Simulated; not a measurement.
## Dielectric response of BaO (110) films

How well do thin rocksalt BaO (110) films screen a perpendicular field?

Main program and level: unnamed code; plane-wave DFT, PBE, built-in PAW (set soft_1); PAW set soft_1, in the first sound run; inputs show where later runs differ.

## (1) Set-up

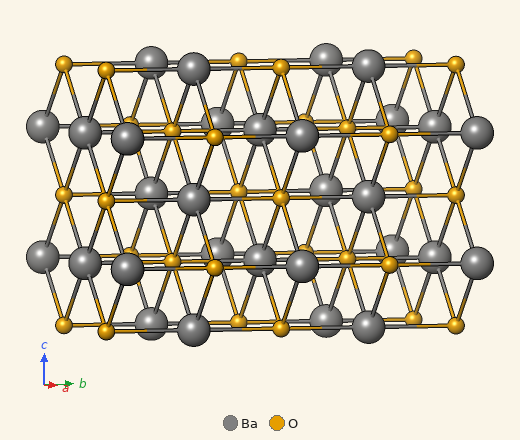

The starting structure, seen from the side, with the c axis up (barium grey, oxygen orange). 2×2×1 cells are drawn. Some periodic images of atoms are drawn too.

The cell holds 10 atoms: 5 Ba and 5 O. Cell: a = 3.917 Å, b = 5.540 Å, c = 25.835 Å, α = 90.0°, β = 90.0°, γ = 90.0°. It derives from BaO (rocksalt BaO). Vacuum lies along c.

## (2) Relaxation, 10 atoms, units 5

The structure is relaxed first, because levels and dipoles at a surface follow the positions of the outer atoms.

input.yaml

```yaml
crystal:
  lattice:
    - [3.91737157, 0.0, 0.0]
    - [0.0, 5.54, 0.0]
    - [0.0, 0.0, 25.8347431355]
  atoms:
    - { symbol: Ba, position: [0.5, 0.5, 0.3483680853] }
    - { symbol: O, position: [0.5, 0.0, 0.3483680853] }
    - { symbol: Ba, position: [0.0, 0.0, 0.4241840426] }
    - { symbol: O, position: [0.0, 0.5, 0.4241840426] }
    - { symbol: Ba, position: [0.5, 0.5, 0.5] }
    - { symbol: O, position: [0.5, 0.0, 0.5] }
    - { symbol: Ba, position: [0.0, 0.0, 0.5758159574] }
    - { symbol: O, position: [0.0, 0.5, 0.5758159574] }
    - { symbol: Ba, position: [0.5, 0.5, 0.6516319147] }
    - { symbol: O, position: [0.5, 0.0, 0.6516319147] }
kpoints:
  mp_grid: { grid: [8, 6, 1] }
hamiltonian:
  xc: pbe
  pseudopotentials: { kind: paw, paw: { folder: soft_1 } }
scf:
  occupations: { method: fixed }
  convergence: { dr2_threshold: 1.0e-09 }
efield:
  axis: 3
  dipole_correction: true
  ramp_position: 0.97
  ramp_width: 0.06
relax:
  f_tol: 0.003
  max_steps: 100
output:
  write_potential: true
  write_density: true
  volumetric_format: npy
```

Launch:

```console
$ dft run input.yaml --threads 4 --pin off --max-ram 8192MiB --backend cpu --events-out ev --progress --plain --runs-dir out
```

Numbers of over 12 decimals in the logs are rounded to 6 here.

The log of the run:

```text
Engine: dft, aarch64-unknown-linux-gnu
Pseudopotentials: kind: paw
Pseudopotential: Ba, paw, valence charge 10, recommended cutoff 420 eV (normal), soft_1/Ba.paw
Pseudopotential: O, paw, valence charge 6, recommended cutoff 420 eV (normal), soft_1/O.paw
Functional definition: PBE
  parameter kappa = 0.804
  parameter beta = 0.066725
  exchange = pbe_x(kappa = kappa, mu = beta*pi^2/3)
  correlation = pbe_c(beta = beta)
Crystal: 10 atoms, lattice volume = 560.672 Å³
Basis set: ecut = 420 eV, 10997 PW (Γ), exchange–correlation on 54×80×360 points (8 copies of the dense FFT grid, shifted against one another)
Bands: 50, of which v1, the nominal top of the filled ones, is band 40 counted from 1 (39 counted from 0)
Symmetry: 4 space group operations
k-points: 20 of 48
Non-local potential: Ba, projectors of the file, l = 0: 3, l = 1: 2, l = 2: 2, l = 3: 2
Non-local potential: O, projectors of the file, l = 0: 2, l = 1: 2, l = 2: 1
PAW form: soft (Blöchl's): semilocal exchange-correlation on the pseudo side does not see the compensation charge
PAW one-centre angular grid: Ba, 194 points (default); XC on 64 Gauss nodes
PAW one-centre angular grid: O, 110 points (default); XC on 64 Gauss nodes
Initial density: superposition of atomic densities (neutral atoms: chi_scale 0, normalization atom)
Initial wavefunctions: pseudopotential atomic-orbital guess
Functional: x = pbe(κ = 0.804, μ = 0.219515), c = pbe(β = 0.066725)
SCF iter   1: F=—  HF=-32612.143338 eV  |F-HF|=—  |Δ(HF+E_count)|=         —  Δρ=8.68e-2  dr2=6.08e1  ethr=3.10e-3  p=0.000 e·Å  D=3.29e-14 V/Å  ΔV_dip=-0.00 eV  dr2_dipole=2.50e-10  V_vac-E_F(+/−)=11.98/11.98 eV  ⟨swp⟩=7.2  Hψ=4483  notcnv=0  defer=156
efield: sawtooth ramp at fractional position 0.9700 (set: `efield.ramp_position`, or a place that a band, a saddle search or an elastic batch's reference lends), width 0.0600; the density the first Hamiltonian is built on has a dipole p = 0.000 e·Å; the dipole correction subtracts the counter field D = 3.29e-14 V/Å, which shifts the + side's vacuum level by -0.00 eV against the − side's; the planar-averaged density in the ramp window peaks in size at 2.0e-7 e/Å³
preconditioner: auto → Resta (q_TF=auto, 1.972 Å⁻¹)  ε∞=1.9  [insulator: Δε(μ)=4.647 eV  Ē_g=13.582 eV  n_scr=64 (ndim 8)  ℏωp=13.1 eV  f_vac=0.509  ε∞_Penn≈1.9  vacuum switching on, ρ_ref=1.3e-2 e/Å³]
SCF iter   2: F=—  HF=-32601.537656 eV  |F-HF|=—  |Δ(HF+E_count)|=    1.06e1  Δρ=8.76e-2  dr2=3.31e1  ethr=3.10e-3  p=0.000 e·Å  D=3.38e-6 V/Å  ΔV_dip=-0.00 eV  dr2_dipole=5.13e-8  V_vac-E_F(+/−)=3.67/3.67 eV  ⟨swp⟩=5.0  Hψ=2778  notcnv=0  defer=141  κ⁻¹=1.0e0(r=1)
density mixer auto → broyden: gapped, with many states about μ (density of states about μ 0.73 of a free-electron gas's, 64 screened modes)
SCF iter   3: F=—  HF=-32596.634182 eV  |F-HF|=—  |Δ(HF+E_count)|=    4.90e0  Δρ=1.76e-2  dr2=3.65e0  ethr=3.10e-3  p=-0.000 e·Å  D=-2.47e-5 V/Å  ΔV_dip=0.00 eV  dr2_dipole=1.52e-8  V_vac-E_F(+/−)=5.48/5.48 eV  ⟨swp⟩=3.6  Hψ=2361  notcnv=0  defer=127  κ⁻¹=9.9e-3(r=2)
SCF iter   4: F=—  HF=-32595.973598 eV  |F-HF|=—  |Δ(HF+E_count)|=   6.61e-1  Δρ=9.94e-3  dr2=6.66e-1  ethr=3.10e-3  p=-0.000 e·Å  D=-6.32e-6 V/Å  ΔV_dip=0.00 eV  dr2_dipole=7.67e-10  V_vac-E_F(+/−)=3.87/3.87 eV  ⟨swp⟩=2.0  Hψ=1395  notcnv=0  defer=127  κ⁻¹=3.8e-3(r=3)
SCF iter   5: F=—  HF=-32595.906022 eV  |F-HF|=—  |Δ(HF+E_count)|=   6.76e-2  Δρ=5.15e-3  dr2=1.44e-1  ethr=8.33e-4  p=0.000 e·Å  D=6.40e-6 V/Å  ΔV_dip=-0.00 eV  dr2_dipole=9.63e-10  V_vac-E_F(+/−)=2.95/2.95 eV  ⟨swp⟩=2.6  Hψ=1524  notcnv=0  defer=158  κ⁻¹=7.9e-4(r=4)
SCF iter   6: F=—  HF=-32595.901899 eV  |F-HF|=—  |Δ(HF+E_count)|=   4.12e-3  Δρ=2.39e-3  dr2=5.32e-2  ethr=1.80e-4  p=-0.000 e·Å  D=-1.34e-6 V/Å  ΔV_dip=0.00 eV  dr2_dipole=2.10e-11  V_vac-E_F(+/−)=3.29/3.29 eV  ⟨swp⟩=3.0  Hψ=1610  notcnv=0  defer=160  κ⁻¹=4.1e-5(r=5)
SCF iter   7: F=—  HF=-32595.902612 eV  |F-HF|=—  |Δ(HF+E_count)|=   7.13e-4  Δρ=1.55e-3  dr2=2.41e-2  ethr=6.65e-5  p=-0.000 e·Å  D=-1.14e-6 V/Å  ΔV_dip=0.00 eV  dr2_dipole=1.83e-10  V_vac-E_F(+/−)=2.88/2.88 eV  ⟨swp⟩=3.4  Hψ=1649  notcnv=0  defer=160  κ⁻¹=1.2e-5(r=6)
SCF iter   8: F=—  HF=-32595.898340 eV  |F-HF|=—  |Δ(HF+E_count)|=   4.27e-3  Δρ=3.15e-4  dr2=1.05e-3  ethr=3.01e-5  p=0.000 e·Å  D=9.89e-7 V/Å  ΔV_dip=-0.00 eV  dr2_dipole=1.12e-10  V_vac-E_F(+/−)=3.01/3.01 eV  ⟨swp⟩=2.4  Hψ=1241  notcnv=0  defer=160  κ⁻¹=1.7e-6(r=7)
SCF iter   9: F=—  HF=-32595.898211 eV  |F-HF|=—  |Δ(HF+E_count)|=   1.28e-4  Δρ=8.87e-5  dr2=4.18e-5  ethr=1.31e-6  p=-0.000 e·Å  D=-9.60e-7 V/Å  ΔV_dip=0.00 eV  dr2_dipole=1.08e-10  V_vac-E_F(+/−)=3.04/3.04 eV  ⟨swp⟩=2.0  Hψ=1271  notcnv=0  defer=160  κ⁻¹=3.0e-7(r=8)
SCF iter  10: F=—  HF=-32595.898238 eV  |F-HF|=—  |Δ(HF+E_count)|=   2.66e-5  Δρ=3.58e-5  dr2=8.66e-6  ethr=5.22e-8  p=0.000 e·Å  D=7.57e-7 V/Å  ΔV_dip=-0.00 eV  dr2_dipole=4.68e-11  V_vac-E_F(+/−)=3.04/3.04 eV  ⟨swp⟩=2.0  Hψ=1587  notcnv=0  defer=149  κ⁻¹=6.7e-8(r=8)
SCF iter  11: F=—  HF=-32595.898240 eV  |F-HF|=—  |Δ(HF+E_count)|=   2.05e-6  Δρ=1.82e-5  dr2=2.38e-6  ethr=1.08e-8  p=-0.000 e·Å  D=-1.11e-6 V/Å  ΔV_dip=0.00 eV  dr2_dipole=1.40e-10  V_vac-E_F(+/−)=3.04/3.04 eV  ⟨swp⟩=2.2  Hψ=1477  notcnv=0  defer=126  κ⁻¹=1.6e-7(r=8)
SCF iter  12: F=—  HF=-32595.898282 eV  |F-HF|=—  |Δ(HF+E_count)|=   4.21e-5  Δρ=5.52e-6  dr2=2.01e-7  ethr=2.97e-9  p=0.000 e·Å  D=1.86e-6 V/Å  ΔV_dip=-0.00 eV  dr2_dipole=3.94e-10  V_vac-E_F(+/−)=3.04/3.04 eV  ⟨swp⟩=2.1  Hψ=1649  notcnv=0  defer=113  κ⁻¹=1.1e-7(r=8)
SCF iter  13: F=—  HF=-32595.898282 eV  |F-HF|=—  |Δ(HF+E_count)|=   2.85e-9  Δρ=2.54e-6  dr2=3.40e-8  ethr=2.52e-10  p=-0.000 e·Å  D=-1.80e-6 V/Å  ΔV_dip=0.00 eV  dr2_dipole=3.78e-10  V_vac-E_F(+/−)=3.04/3.04 eV  ⟨swp⟩=2.0  Hψ=1562  notcnv=0  defer=113  κ⁻¹=1.3e-7(r=8)
SCF iter  14: F=—  HF=-32595.898282 eV  |F-HF|=—  |Δ(HF+E_count)|=   6.82e-9  Δρ=7.19e-7  dr2=2.02e-9  ethr=4.25e-11  p=0.000 e·Å  D=2.34e-7 V/Å  ΔV_dip=-0.00 eV  dr2_dipole=6.64e-12  V_vac-E_F(+/−)=3.04/3.04 eV  ⟨swp⟩=2.0  Hψ=1562  notcnv=0  defer=113  κ⁻¹=3.6e-8(r=8)
SCF iter  15: F=-32595.898282 eV  HF=-32595.898282 eV  |F-HF|=7.28e-11  |Δ(HF+E_count)|=   1.71e-9  Δρ=2.05e-7  dr2=2.33e-10  ethr=1.25e-12  p=-0.000 e·Å  D=-1.55e-9 V/Å  ΔV_dip=0.00 eV  dr2_dipole=1.81e-15  V_vac-E_F(+/−)=3.04/3.04 eV  ⟨swp⟩=7.4  Hψ=5422  notcnv=0
SCF 1 converged in 15 iterations: F = -32595.898282 eV  dr2 = 2.33e-10
  greatest PAW one-centre occupation: 0.956 electrons in one spin orbital (limit 2), on the Ba atom at site 6 (counted from 0), in its partial waves of l = 0
[...]
relax step   5: F+E_penalty+E_count = -32596.40812298 eV  Δ(F+E_penalty+E_count) = -3.220e-3 eV  max|allowed force component| = 2.468e-2 eV/Å  Δτ_max = 0.0273 Å  (9 SCF iters, accepted)
[...]
relax step   6: F+E_penalty+E_count = -32596.40834869 eV  Δ(F+E_penalty+E_count) = -2.257e-4 eV  max|allowed force component| = 1.110e-2 eV/Å  Δτ_max = 0.0126 Å  (8 SCF iters, accepted)
SCF iter   1: F=—  HF=-32596.408461 eV  |F-HF|=—  |Δ(HF+E_count)|=         —  Δρ=1.44e-4  dr2=3.69e-4  ethr=3.69e-6  p=0.000 e·Å  D=8.04e-9 V/Å  ΔV_dip=-0.00 eV  dr2_dipole=1.48e-15  V_vac-E_F(+/−)=2.60/2.60 eV  ⟨swp⟩=2.6  Hψ=1683  notcnv=0  defer=160
efield: sawtooth ramp at fractional position 0.9700 (set: `efield.ramp_position`, or a place that a band, a saddle search or an elastic batch's reference lends), width 0.0600; the density the first Hamiltonian is built on has a dipole p = 0.000 e·Å; the dipole correction subtracts the counter field D = 8.04e-9 V/Å, which shifts the + side's vacuum level by -0.00 eV against the − side's; the planar-averaged density in the ramp window peaks in size at 2.1e-7 e/Å³
preconditioner: auto → Resta (q_TF=auto, 1.972 Å⁻¹)  ε∞=2.4  [insulator: Δε(μ)=1.374 eV  Ē_g=10.991 eV  n_scr=64 (ndim 8)  ℏωp=13.1 eV  f_vac=0.574  ε∞_Penn≈2.4  vacuum switching on, ρ_ref=8.8e-3 e/Å³]
SCF iter   2: F=—  HF=-32596.408378 eV  |F-HF|=—  |Δ(HF+E_count)|=   8.33e-5  Δρ=7.74e-5  dr2=4.73e-5  ethr=4.61e-7  p=0.000 e·Å  D=1.73e-9 V/Å  ΔV_dip=-0.00 eV  dr2_dipole=1.02e-14  V_vac-E_F(+/−)=2.60/2.60 eV  ⟨swp⟩=2.0  Hψ=1284  notcnv=0  defer=133  κ⁻¹=1.0e0(r=1)
density mixer auto → broyden: gapped, where msr1 would fit the directions that read negative (density of states about μ 0.16 of a free-electron gas's, 64 screened modes)
SCF iter   3: F=—  HF=-32596.408373 eV  |F-HF|=—  |Δ(HF+E_count)|=   4.55e-6  Δρ=5.45e-5  dr2=1.77e-5  ethr=5.92e-8  p=-0.000 e·Å  D=-1.63e-8 V/Å  ΔV_dip=0.00 eV  dr2_dipole=8.74e-15  V_vac-E_F(+/−)=2.60/2.60 eV  ⟨swp⟩=2.0  Hψ=1472  notcnv=0  defer=61  κ⁻¹=1.9e-1(r=2)
SCF iter   4: F=—  HF=-32596.408367 eV  |F-HF|=—  |Δ(HF+E_count)|=   6.69e-6  Δρ=1.61e-5  dr2=1.75e-6  ethr=2.21e-8  p=-0.000 e·Å  D=-3.24e-8 V/Å  ΔV_dip=0.00 eV  dr2_dipole=1.00e-14  V_vac-E_F(+/−)=2.60/2.60 eV  ⟨swp⟩=2.0  Hψ=1468  notcnv=0  defer=61  κ⁻¹=9.4e-3(r=3)
SCF iter   5: F=—  HF=-32596.408406 eV  |F-HF|=—  |Δ(HF+E_count)|=   3.97e-5  Δρ=4.86e-6  dr2=1.18e-7  ethr=2.19e-9  p=-0.000 e·Å  D=-1.00e-8 V/Å  ΔV_dip=0.00 eV  dr2_dipole=4.93e-16  V_vac-E_F(+/−)=2.60/2.60 eV  ⟨swp⟩=2.3  Hψ=1499  notcnv=0  defer=61  κ⁻¹=3.5e-4(r=4)
SCF iter   6: F=—  HF=-32596.408406 eV  |F-HF|=—  |Δ(HF+E_count)|=   4.32e-8  Δρ=1.98e-6  dr2=2.08e-8  ethr=1.48e-10  p=-0.000 e·Å  D=-1.53e-8 V/Å  ΔV_dip=0.00 eV  dr2_dipole=5.41e-17  V_vac-E_F(+/−)=2.60/2.60 eV  ⟨swp⟩=2.0  Hψ=1536  notcnv=0  defer=61  κ⁻¹=1.2e-4(r=5)
SCF iter   7: F=—  HF=-32596.408406 eV  |F-HF|=—  |Δ(HF+E_count)|=  6.80e-10  Δρ=6.73e-7  dr2=2.22e-9  ethr=2.60e-11  p=-0.000 e·Å  D=-1.45e-8 V/Å  ΔV_dip=0.00 eV  dr2_dipole=4.61e-16  V_vac-E_F(+/−)=2.60/2.60 eV  ⟨swp⟩=2.0  Hψ=1579  notcnv=0  defer=61  κ⁻¹=5.1e-6(r=6)
SCF iter   8: F=-32596.408406 eV  HF=-32596.408406 eV  |F-HF|=1.78e-10  |Δ(HF+E_count)|=   1.62e-9  Δρ=1.81e-7  dr2=3.56e-10  ethr=1.25e-12  p=-0.000 e·Å  D=-8.18e-9 V/Å  ΔV_dip=0.00 eV  dr2_dipole=2.51e-16  V_vac-E_F(+/−)=2.60/2.60 eV  ⟨swp⟩=7.0  Hψ=5383  notcnv=0
SCF 7 converged in 8 iterations: F = -32596.408406 eV  dr2 = 3.56e-10
relax step   7: F+E_penalty+E_count = -32596.40840623 eV  Δ(F+E_penalty+E_count) = -5.754e-5 eV  max|allowed force component| = 5.196e-4 eV/Å  Δτ_max = 0.0040 Å  (8 SCF iters, accepted)
NSCF: frozen V_eff on 20 k-points
the band table was solved once a step of the walk had ended and its energy, with any forces and stress, was formed, with the checks that follow a solve (5706 applications of the Hamiltonian). They found nothing against the state; the energy, forces and stress were not computed again (output.eigenvalues in the input reference)
WARN: The output density's exchange-correlation potential varies sharply where the density is thin. Do not read a vacuum level from v_tot or v_xc, or from such a field of the output density. On a cell that repeats whose density bears no net charge and no dipole along the vacuum's axis use v_es (v_loc + v_h of the components); under efield.dipole_correction with no amplitude use v_es + v_field, which holds any externa [...]
SCF converged after 8 iterations
Stability not checked: this state was not tested for a lower state beside it, because the mixer in use, unlike msr1, does not test its closes by its own steps (another_mixer; see scf.mixing.algorithm and scf.lower_state_search)
Free energy (F): -32596.408406 eV
Harris-Foulkes:  -32596.408406 eV  (|F-HF|=1.78e-10)
Internal energy: -32596.408406 eV  (E = F + TS)
E sigma→0 (E₀):  -32596.408406 eV
Fermi energy:    1.812252 eV
Dipole field:    D = 0.000000 V/Å  (p = 0.000000 e·Å, saw-weighted, corrected)
Work function:   Φ+ = 2.5964 eV   Φ− = 2.5963 eV
Levels:          The Fermi level and band energies are counted from a zero that moves with the ramp; work functions are not
--- Per-component energies (eV) ---
  E_band       = -659.497783
  E_kinetic    = 1639.238977
  E_local      = -48286.356985  (includes V_loc(G=0)·N_el)
  E_nonlocal   = 728.605207
  E_hartree    = 23392.559098
  E_xc         = -1354.435603
  E_vxc        = -1104.431541  (∫ρ·V_xc dr)
  E_paw        = -26786.993931  (= ΣΔE_a)
  E_vpaw       = -421.677588  (= ΣTr[D̂ρ^β])
  E_aug_tail   = 0.003707  (compensation charges beyond the density's cutoff)
  E_efield     = 0.000000  (sawtooth field / dipole correction)
  E_vefield    = 0.000000  (∫n·V_field dr)
  E_ewald      = 18070.971125
  E_smearing   = -0.000000  (= −TS)
  E_closure    = 0.000000  (closes the sum)
  Σ components = -32596.408406   (vs F -32596.408406, Δ=0.00e0)
--- Forces (eV/Å), atoms counted from 1 ---
  atom   1  Ba     0.00000000    -0.00000000    -0.00040456
  atom   2  O      0.00000000    -0.00000000    -0.00018669
  atom   3  Ba     0.00000000     0.00000000     0.00006070
  atom   4  O      0.00000000    -0.00000000    -0.00051960
  atom   5  Ba     0.00000000     0.00000000     0.00000014
  atom   6  O      0.00000000    -0.00000000    -0.00000005
  atom   7  Ba     0.00000000    -0.00000000    -0.00006059
  atom   8  O      0.00000000     0.00000000     0.00051948
  atom   9  Ba     0.00000000     0.00000000     0.00040457
  atom  10  O      0.00000000     0.00000000     0.00018664
  max |Σ_I F_I| component: 3.48e-8 eV/Å
--- Band table (eV; the first three rows and the last of 20) ---
  k-point 0: bands = [... 36 lower, 1.3760, 1.4737, 1.5128, 1.7205, 3.1918, 3.3286, 3.5773, 4.4538, ... 6 higher]
  k-point 1: bands = [... 36 lower, 1.2370, 1.2971, 1.4042, 1.6957, 3.3149, 3.4405, 3.6336, 4.5870, ... 6 higher]
  k-point 2: bands = [... 36 lower, 0.8222, 1.2443, 1.3223, 1.6474, 3.6023, 3.7229, 3.7533, 4.7645, ... 6 higher]
  k-point 19: bands = [... 36 lower, 1.1702, 1.4239, 1.5919, 1.6871, 4.9485, 5.0103, 5.3877, 5.5921, ... 6 higher]
--- Relaxed structure (7 steps of the walk, 6 accepted, 0 SCFs on fresh bases) ---
  F+E_penalty+E_count = -32596.40840623 eV   max|allowed force component| = 5.196e-4 eV/Å
  atoms:
    - { symbol: Ba, position: [0.500000, 0.500000, 0.350007] }
    - { symbol: O, position: [0.500000, 2.3535678725233577e-18, 0.357460] }
    - { symbol: Ba, position: [0.0, -9.200133016598554e-19, 0.420630] }
    - { symbol: O, position: [0.0, 0.500000, 0.416116] }
    - { symbol: Ba, position: [0.500000, 0.500000, 0.500000] }
    - { symbol: O, position: [0.500000, 0, 0.500000] }
    - { symbol: Ba, position: [0.0, 9.200132525195826e-19, 0.579370] }
    - { symbol: O, position: [0.0, 0.500000, 0.583884] }
    - { symbol: Ba, position: [0.500000, 0.500000, 0.649993] }
    - { symbol: O, position: [0.500000, -2.353567759978935e-18, 0.642540] }
```

Wall time 90 s (4 threads of Arm Neoverse V2, shared host); peak memory 1.2 GiB.

Step by step:

```tsv
step	energy less that of the first step (eV)	largest force component (eV/Å)
1	0.0000	1.0286
2	-0.4373	0.5908
3	-0.3739	0.7524
4	-0.5066	0.1510
5	-0.5098	0.0247
6	-0.5101	0.0111
7	-0.5101	0.0005
```

Relaxation step 3 was tried and not accepted.

Forces are held to the 4 operations that the run works with; a distortion that breaks them can't arise in this run.

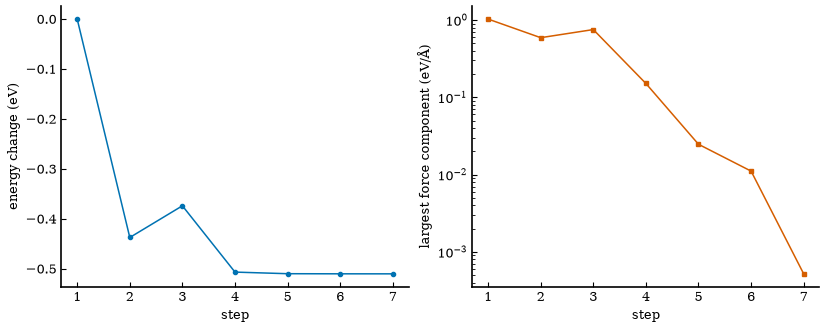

Energy and largest force along the relaxation.

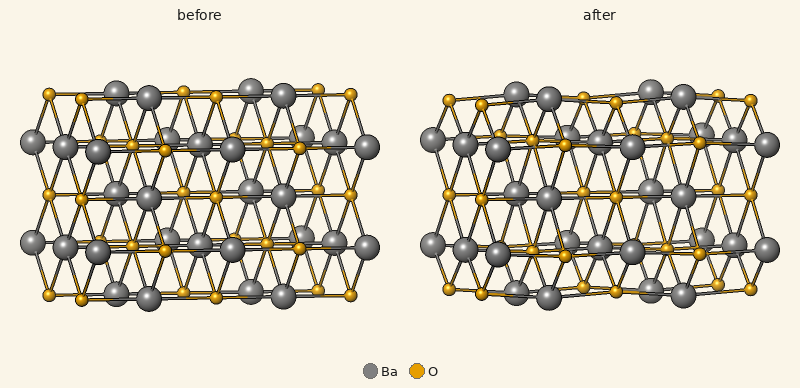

The structure before and after the relaxation, drawn at the same scale.

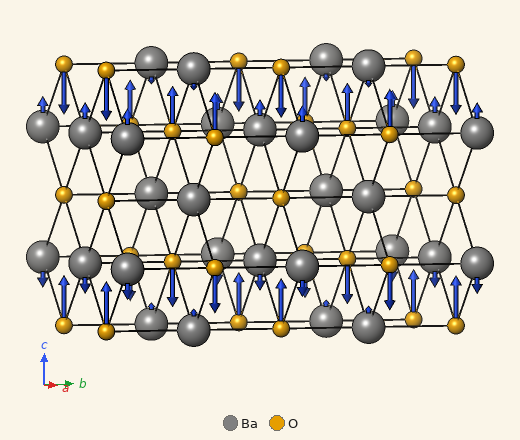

Displacements in the relaxation, exaggerated; the longest in the cell stands for 0.23 Å. 2×2×1 cells are drawn. Some periodic images of atoms are drawn too.

The atoms that moved most (Å):

```tsv
atom	dx	dy	dz	length
O2	0.000	0.000	0.235	0.235
O10	0.000	0.000	-0.235	0.235
O4	0.000	0.000	-0.208	0.208
O8	0.000	0.000	0.208	0.208
Ba3	0.000	0.000	-0.092	0.092
Ba7	0.000	0.000	0.092	0.092
Ba1	0.000	0.000	0.042	0.042
Ba9	0.000	0.000	-0.042	0.042
```

Numbers from this step:

```yaml
gap_on_the_k_mesh: 1.380 eV
dipole_along_the_normal: 1.41e-8 e·Å
ionisation_energy_upper_face: 2.596 eV
electron_affinity_upper_face: 1.217 eV
```

Running mean over 1.959 Å of the planar mean; the ramp of the sawtooth is left out. Table of electron's electrostatic potential energy less the highest filled level by z:

```tsv
z (Å)	electron's electrostatic potential energy less the highest filled level (eV)
4	2.60
6	2.57
8	-0.488
10	-5.71
12	-4.27
14	-4.22
16	-5.66
18	0.318
20	2.58
22	2.60
```

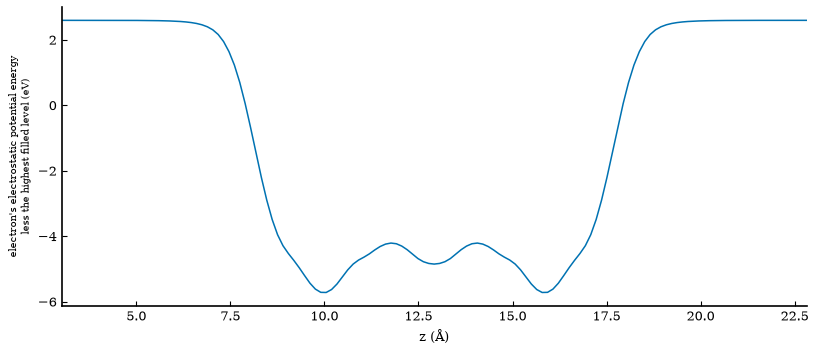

Electron's electrostatic potential energy less the highest filled level against z.

The relaxation took 7 steps and lowered the energy by 0.51 eV; the largest force on the free atoms ends at 5.2e-4 eV/Å.

The gap is 1.38 eV, with the valence edge 2.60 eV and the conduction edge 1.22 eV under the upper vacuum level.

(Part 1 of 5 ends here.)

[Logs are printed without paths, hosts, clocks, repeated set-up lines and the standing remarks that a program may print on its own settings, such as how far it seeks lower states.]

[Hosts, paths, dates, database ids (printed as entryN), source tags and the programs' standing remarks are cut or masked in the printed files.]

[Maps of the electrostatic potential energy from the program leave out the sawtooth potential of an applied field or a dipole correction, so their vacuum need not be flat; planar profiles and work functions include it.]
